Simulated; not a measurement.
## Single-point calculation, with input and output: MgO

The run: single-point calculation of MgO (slab, 2 atoms in the cell). Method and program: DFT, PBE, dispersion d3bj, plane waves, norm-conserving potentials, spin-orbit coupling.

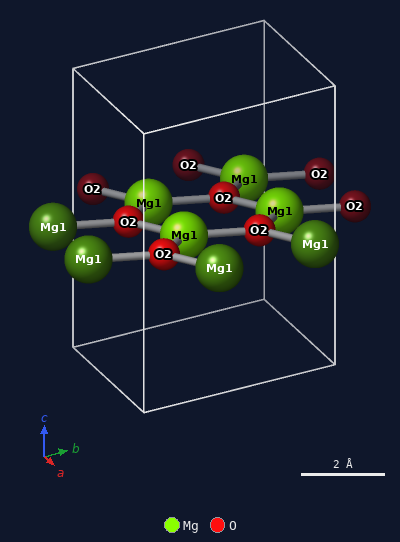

**Figure 1.** The input geometry (ball-and-stick view of the 2 × 2 repeat of the cell, with the vacuum cut short, seen slightly off an axis; neighbours outside the cell are drawn fainter; atoms are numbered from 1 in the order of the input).

Input file:
```yaml
crystal:
  lattice:
    - [3.2942177773, 0.0, 0.0]
    - [-1.6471088887, 2.8528762807, 0.0]
    - [0.0, 0.0, 28.0]
  atoms:
    - { symbol: Mg, position: [0.3333333333, 0.6666666667, 0.5] }
    - { symbol: O, position: [0.6666666667, 0.3333333333, 0.5] }
  periodic: [true, true, false]
basis:
  ecutwfc: 420
kpoints:
  mp_grid: { grid: [12, 12, 1] }
hamiltonian:
  xc: pbe
  dispersion: d3bj
  pseudopotentials: { kind: nc }
scf:
  occupations: { method: gaussian, width: 0.02 }
  max_iter: 80
output:
  forces: true
  eigenvalues: true
  stress: true
efield:
  axis: 3
  amplitude: 0.35
magnetization:
  spin_polarized: true
  spin_orbit: true
```

Run on 1 thread of Intel Xeon @ 2.50GHz (Skylake/Cascade Lake), 189 GiB of memory available, shared host.

Run as:
```bash
dft run input.yaml --threads 1 --pin off --max-ram 2560MiB --backend cpu --events-out ev --progress --plain --runs-dir out
```

Output:
```
Error: 2 input errors — fix all and re-run
  1. inconsistent input (magnetization.spin_orbit, magnetization.noncollinear): true requires noncollinear: true — spin–orbit coupling acts on 2-spinor wavefunctions; set both flags
  2. inconsistent input (magnetization.spin_orbit, hamiltonian.pseudopotentials.kind): true requires a fully-relativistic hamiltonian.pseudopotentials.kind (nc_fr or paw_fr), or kind: all_electron without datasets and paw, which then solves Dirac's equation on LAPW. paw_fr resolves this project's PAW files (source: dft) by j as it reads them
```

What the run reported:

```json
{"quantity": "outcome", "value": "refused by the program"}
```

What went wrong:

A setting was made wrong on purpose: spin-orbit coupling on scalar files (`magnetization` and `hamiltonian.pseudopotentials`). The program refused the input: “2 input errors — fix all and re-run 1. inconsistent input (magnetization.spin_orbit, magnetization.noncollinear): true requires noncollinear: true — spin–orbit coupling acts on 2-spinor wavefunctions; set both flags 2 …”

The run behind this (2 atoms in its input) lasted 0.11 s of wall time on one thread of Intel Xeon at 2.5 GHz (Skylake/Cascade Lake). The machine was shared with other jobs. The program was a development build.
